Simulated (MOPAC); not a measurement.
**Ts check calculation, with input and output: SiNH$_{4}$O$_{2}$ (part 1 of 2)**

System: SiNH$_{4}$O$_{2}$, multiplicity 2.
Method: PM7, unrestricted, dispersion built in (MOPAC 23.2.5).

The geometry was optimised with PM7.

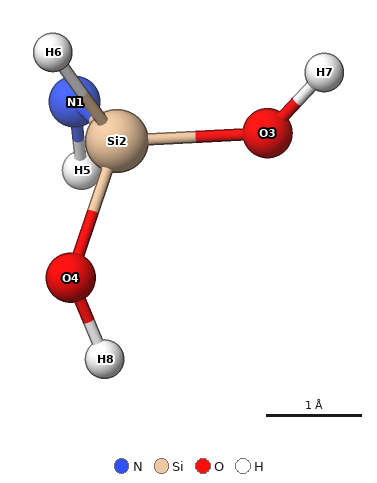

Fig. 1: The structure as given in the input (ball-and-stick view, seen at a tilt; atoms are numbered from 1 in the order of the input). Bond lengths as drawn: H–N 1.01 Å, H–O 0.96 Å, H–Si 1.46 Å, N–Si 1.79 Å and O–Si 1.58 to 1.59 Å.

## Input file (calc.mop)
```
PM7 FORCETS DOUBLET UHF THREADS=1 AUX(PRECISION=6)
H4NO2Si

N 0.014027 1 -0.078687 1 -0.000128 1
Si 1.806845 1 -0.013533 1 0.010846 1
O 2.128926 1 1.541521 1 0.005380 1
O 2.462722 1 -0.724124 1 -1.238184 1
H -0.457638 1 0.052506 1 -0.879698 1
H 2.285013 1 -0.745478 1 1.178040 1
H 2.465727 1 2.117666 1 0.688518 1
H 2.511179 1 -0.420189 1 -2.148616 1
```

Machine: 1 thread of Intel Xeon (Granite Rapids), 96 GiB of memory available, shared host.

Launch command:
```bash
mopac calc.mop
```

## Output
```
MOPAC v23.2.5
PM7 CALCULATION RESULTS

 *  PM7        - The PM7 Hamiltonian to be used
 *  DOUBLET    - SPIN STATE DEFINED AS A DOUBLET
 *  UHF        - UNRESTRICTED HARTREE-FOCK CALCULATION
 *  FORCETS    - VERIFY THAT TRANSITION STATE IS GENUINE
 *  THREADS=1  - MULTI-THREADING NOT USED
 *  AUX        - OUTPUT AUXILIARY INFORMATION
PM7 FORCETS DOUBLET UHF THREADS=1 AUX(PRECISION=6)
 H4NO2Si

   ATOM   CHEMICAL          X               Y               Z
  NUMBER   SYMBOL      (ANGSTROMS)     (ANGSTROMS)     (ANGSTROMS)

     1       N          0.01402700  *  -0.07868700  *  -0.00012800  *
     2      Si          1.80684500  *  -0.01353300  *   0.01084600  *
     3       O          2.12892600  *   1.54152100  *   0.00538000  *
     4       O          2.46272200  *  -0.72412400  *  -1.23818400  *
     5       H         -0.45763800  *   0.05250600  *  -0.87969800  *
     6       H          2.28501300  *  -0.74547800  *   1.17804000  *
     7       H          2.46572700  *   2.11766600  *   0.68851800  *
     8       H          2.51117900  *  -0.42018900  *  -2.14861600  *

          CARTESIAN COORDINATES

    NO.       ATOM           X           Y           Z

     1         N          0.0140     -0.0787     -0.0001
     2        Si          1.8068     -0.0135      0.0108
     3         O          2.1289      1.5415      0.0054
     4         O          2.4627     -0.7241     -1.2382
     5         H         -0.4576      0.0525     -0.8797
     6         H          2.2850     -0.7455      1.1780
     7         H          2.4657      2.1177      0.6885
     8         H          2.5112     -0.4202     -2.1486

           Empirical Formula: H4 N O2 Si  =     8 atoms

      MOLECULAR POINT GROUP   :   C1

 DOUBLET STATE CALCULATION

          UHF CALCULATION, NO. OF ALPHA ELECTRONS =   13
                           NO. OF BETA  ELECTRONS =   12

          HEAT OF FORMATION =    -121.316137 KCALS/MOLE
 DIPOLE           X         Y         Z       TOTAL
 POINT-CHG.     0.702     0.262     0.850     1.134
 HYBRID         0.212     1.025    -1.855     2.130
 SUM            0.914     1.287    -1.005     1.871

          GRADIENT NORM =   0.13589

          ORIENTATION OF MOLECULE IN FORCE CALCULATION

    NO.       ATOM         X         Y         Z

     1          N       0.0140   -0.0787   -0.0001
     2         Si       1.8068   -0.0135    0.0108
     3          O       2.1289    1.5415    0.0054
     4          O       2.4627   -0.7241   -1.2382
     5          H      -0.4576    0.0525   -0.8797
     6          H       2.2850   -0.7455    1.1780
     7          H       2.4657    2.1177    0.6885
     8          H       2.5112   -0.4202   -2.1486

    FIRST DERIVATIVES WILL BE USED IN THE CALCULATION OF SECOND DERIVATIVES

          ESTIMATED TIME TO COMPLETE CALCULATION =        0.38 SECONDS
 STEP:   1 TIME =     0.01 SECS, INTEGRAL =      0.01 TIME LEFT: 172799.98
 STEP:   2 TIME =     0.00 SECS, INTEGRAL =      0.01 TIME LEFT: 172799.98
 STEP:   3 TIME =     0.00 SECS, INTEGRAL =      0.02 TIME LEFT: 172799.98
 STEP:   4 TIME =     0.01 SECS, INTEGRAL =      0.02 TIME LEFT: 172799.97
 STEP:   5 TIME =     0.00 SECS, INTEGRAL =      0.03 TIME LEFT: 172799.96
 STEP:   6 TIME =     0.00 SECS, INTEGRAL =      0.03 TIME LEFT: 172799.96
 STEP:   7 TIME =     0.00 SECS, INTEGRAL =      0.04 TIME LEFT: 172799.96
 STEP:   8 TIME =     0.00 SECS, INTEGRAL =      0.04 TIME LEFT: 172799.95
 STEP:   9 TIME =     0.00 SECS, INTEGRAL =      0.04 TIME LEFT: 172799.95
 STEP:  10 TIME =     0.01 SECS, INTEGRAL =      0.05 TIME LEFT: 172799.94
 STEP:  11 TIME =     0.00 SECS, INTEGRAL =      0.05 TIME LEFT: 172799.94
 STEP:  12 TIME =     0.00 SECS, INTEGRAL =      0.06 TIME LEFT: 172799.93
 STEP:  13 TIME =     0.00 SECS, INTEGRAL =      0.06 TIME LEFT: 172799.93
 STEP:  14 TIME =     0.01 SECS, INTEGRAL =      0.07 TIME LEFT: 172799.92
 STEP:  15 TIME =     0.00 SECS, INTEGRAL =      0.07 TIME LEFT: 172799.92
 STEP:  16 TIME =     0.00 SECS, INTEGRAL =      0.08 TIME LEFT: 172799.91
 STEP:  17 TIME =     0.00 SECS, INTEGRAL =      0.08 TIME LEFT: 172799.91
 STEP:  18 TIME =     0.00 SECS, INTEGRAL =      0.08 TIME LEFT: 172799.91
 STEP:  19 TIME =     0.00 SECS, INTEGRAL =      0.09 TIME LEFT: 172799.91
 STEP:  20 TIME =     0.00 SECS, INTEGRAL =      0.09 TIME LEFT: 172799.90
 STEP:  21 TIME =     0.00 SECS, INTEGRAL =      0.09 TIME LEFT: 172799.90
 STEP:  22 TIME =     0.00 SECS, INTEGRAL =      0.10 TIME LEFT: 172799.89
 STEP:  23 TIME =     0.00 SECS, INTEGRAL =      0.10 TIME LEFT: 172799.89
 STEP:  24 TIME =     0.00 SECS, INTEGRAL =      0.11 TIME LEFT: 172799.89

(To convert to Hartree/Bohr^2, multiply by (10^(-21) x N x a0^2)/(4.184 x 627.51) =  0.0642)

           FORCE MATRIX IN MILLIDYNES/ANGSTROM

                  N  1      Si  2       O  3       O  4       H  5       H  6
 ------------------------------------------------------------------------------
     N    1   6.207507
    Si    2   3.161174  10.865877
     O    3   0.317038   3.826606   7.134852
     O    4   0.362033   3.799308   0.485139   6.995865
     H    5   3.903390   0.642328   0.054328   0.078261   4.211971
     H    6   0.221773   2.894948   0.244016   0.226096   0.023952   3.142692
     H    7   0.028114   0.895841   3.643646   0.075156   0.019010   0.026041
     H    8   0.060651   0.912214   0.105823   3.614911   0.023540   0.039888

                  H  7       H  8
 ------------------------------
     H    7   4.246133
     H    8   0.022351   4.275606

          MOLECULAR WEIGHT =   78.12

          ROTATIONAL CONSTANTS IN CM(-1)

          A =    0.24117647   B =    0.22165806   C =    0.13632675

           PRINCIPAL MOMENTS OF INERTIA IN UNITS OF 10**(-40)*GRAM-CM**2

          A =      116.0675   B =      126.2880   C =      205.3357

          HEAT OF FORMATION =    -121.316137 KCALS/MOLE

          ZERO POINT ENERGY      26.618 KCAL/MOL

         NOTE: SYSTEM IS NOT A GROUND STATE, THEREFORE ZERO POINT
         ENERGY IS NOT MEANINGFULL. ZERO POINT ENERGY PRINTED
         DOES NOT INCLUDE THE  5 IMAGINARY FREQUENCIES

                         Atoms used in the FORCETS calculation

             1     N   0.01402700 +1  -0.07868700 +1  -0.00012800 +1
             2    Si   1.80684500 +1  -0.01353300 +1   0.01084600 +1
             3     O   2.12892600 +1   1.54152100 +1   0.00538000 +1
             4     O   2.46272200 +1  -0.72412400 +1  -1.23818400 +1
             5     H  -0.45763800 +1   0.05250600 +1  -0.87969800 +1
             6     H   2.28501300 +1  -0.74547800 +1   1.17804000 +1
             7     H   2.46572700 +1   2.11766600 +1   0.68851800 +1
             8     H   2.51117900 +1  -0.42018900 +1  -2.14861600 +1

           NORMAL COORDINATE ANALYSIS (Total motion = 1 Angstrom)

   Root No.       1         2         3         4         5         6         7         8

                 1 A       2 A       3 A       4 A       5 A       6 A       7 A       8 A

                -156.8     -21.5     -13.5      -6.6      -0.4       1.3      15.2     204.1

           1    0.0051    0.0072   -0.0342    0.0297    0.0083    0.1131    0.0327    0.0082
           2   -0.0266    0.1030    0.1076    0.0642   -0.0642   -0.0467    0.0387   -0.0018
           3   -0.0245    0.0893   -0.0961   -0.0656    0.1046   -0.0144    0.0892   -0.0003
           4    0.0067    0.0099   -0.0295    0.0289    0.0085    0.1132    0.0337    0.0120
           5    0.0021    0.0348   -0.0348    0.0676   -0.0680   -0.0440    0.0236   -0.0084
           6    0.0003    0.0189   -0.0119    0.0480    0.1047   -0.0395    0.0072    0.0028
           7   -0.0480    0.0645    0.0919    0.0278    0.0118    0.1107    0.0381   -0.0004
           8    0.0127    0.0231   -0.0599    0.0678   -0.0688   -0.0435    0.0228   -0.0027
           9    0.0144   -0.0905    0.0661    0.0366    0.1058   -0.0476    0.0935   -0.0099
          10    0.0058   -0.0630   -0.0283    0.1098    0.0071    0.0966   -0.0320    0.0004
          11   -0.0140   -0.0708   -0.0360    0.0431   -0.0685   -0.0462    0.0972   -0.0045
          12    0.0091    0.0404   -0.0107    0.1043    0.1043   -0.0469   -0.0692    0.0007
          13    0.0270   -0.0201    0.0163    0.0859    0.0086    0.1008   -0.0080    0.0182
          14    0.3011    0.0588    0.1834    0.0442   -0.0627   -0.0484    0.1082    0.4103
          15    0.0101    0.0974   -0.1119   -0.0987    0.1047   -0.0081    0.1212    0.0535
          16    0.0428    0.0272   -0.1403   -0.0451    0.0068    0.1307    0.0873    0.0439
          17    0.0272    0.0914   -0.1204    0.0922   -0.0699   -0.0405   -0.0541    0.0194
          18    0.0005    0.0473   -0.0202    0.0937    0.1042   -0.0445   -0.0636    0.0060
          19    0.3666    0.1494    0.1151   -0.0213    0.0114    0.1220    0.1328   -0.3528
          20   -0.0721    0.0451   -0.1152    0.0832   -0.0693   -0.0419   -0.0357    0.0867
          21   -0.1183   -0.1507    0.1010    0.0479    0.1063   -0.0545    0.0962    0.0861
          22   -0.1059   -0.0947    0.0361    0.1710    0.0074    0.0836   -0.0830   -0.1140
          23   -0.0919   -0.1367   -0.0039    0.0269   -0.0680   -0.0485    0.1468   -0.0482
          24   -0.0216    0.0168    0.0035    0.1021    0.1044   -0.0483   -0.0549   -0.0235

   Root No.       9        10        11        12        13        14        15        16

                 9 A      10 A      11 A      12 A      13 A      14 A      15 A      16 A

                 219.7     274.5     312.9     345.9     717.3     735.3     766.3     786.9

           1   -0.0100   -0.0366   -0.0417    0.0010   -0.0353   -0.0543    0.0968   -0.0073
           2    0.1445   -0.0464   -0.0419   -0.0272    0.0119   -0.0098   -0.0020    0.0019
           3    0.0882    0.0175    0.0403    0.0311   -0.0017    0.0079   -0.0048   -0.0109
           4   -0.0107   -0.0331   -0.0412   -0.0026   -0.0100    0.0128   -0.0249   -0.0195
           5   -0.0576   -0.0117    0.0281    0.0246   -0.0282   -0.0011   -0.0392   -0.0195
           6   -0.0329    0.0238   -0.0529   -0.0437    0.0071    0.0347   -0.0092    0.0111
           7   -0.1039    0.0578    0.0630   -0.0024    0.0106    0.0054   -0.0001    0.0125
           8   -0.0367   -0.0288    0.0073    0.0315    0.0306    0.0756    0.0616    0.0597
           9   -0.0192   -0.0649    0.0261    0.0351   -0.0018   -0.0080   -0.0319   -0.0224
          10    0.1280    0.0198    0.0729   -0.0181    0.0179    0.0454   -0.0219   -0.0025
          11    0.0121    0.0660   -0.0009   -0.0655   -0.0125   -0.0714    0.0243    0.0003
          12   -0.0031    0.0068    0.0267    0.0008   -0.0260   -0.0625    0.0246    0.0288
          13   -0.0937   -0.0333   -0.1454   -0.0547    0.0181    0.0006   -0.0423    0.0210
          14    0.0636    0.2109   -0.0192    0.1429   -0.0232    0.0132    0.0070   -0.0070
          15    0.1249    0.0521    0.1036    0.0863   -0.0395   -0.0200    0.0776   -0.0301
          16   -0.0328   -0.0524   -0.0514   -0.0195    0.2871   -0.2536   -0.2611    0.4149
          17   -0.1036   -0.0088    0.0177    0.0340    0.4076   -0.1993   -0.0116   -0.3341
          18   -0.0526    0.0324   -0.0482   -0.0252    0.1522    0.0162    0.1068   -0.3617
          19    0.0183    0.1133    0.0168   -0.0102    0.0263    0.0175    0.0379    0.0127
          20   -0.0586   -0.0080   -0.0450   -0.0190   -0.1366    0.0174   -0.2237   -0.0677
          21   -0.0608   -0.1105    0.0941    0.0846    0.1599    0.0516    0.2442    0.1094
          22    0.1442    0.1847   -0.2435    0.4689   -0.0164   -0.1727   -0.0354    0.0393
          23    0.0283    0.2206   -0.2431    0.0869    0.0812    0.2714   -0.0169   -0.0262
          24    0.0014    0.0645   -0.0721    0.0808   -0.0057   -0.0049    0.0120    0.0233

   Root No.      17        18        19        20        21        22        23        24
```

The MOPAC run behind this (8 atoms in its input) took 0.16 s of wall time on one thread of Intel Xeon 6975P-C (Granite Rapids). The machine was shared, so the time is rough.
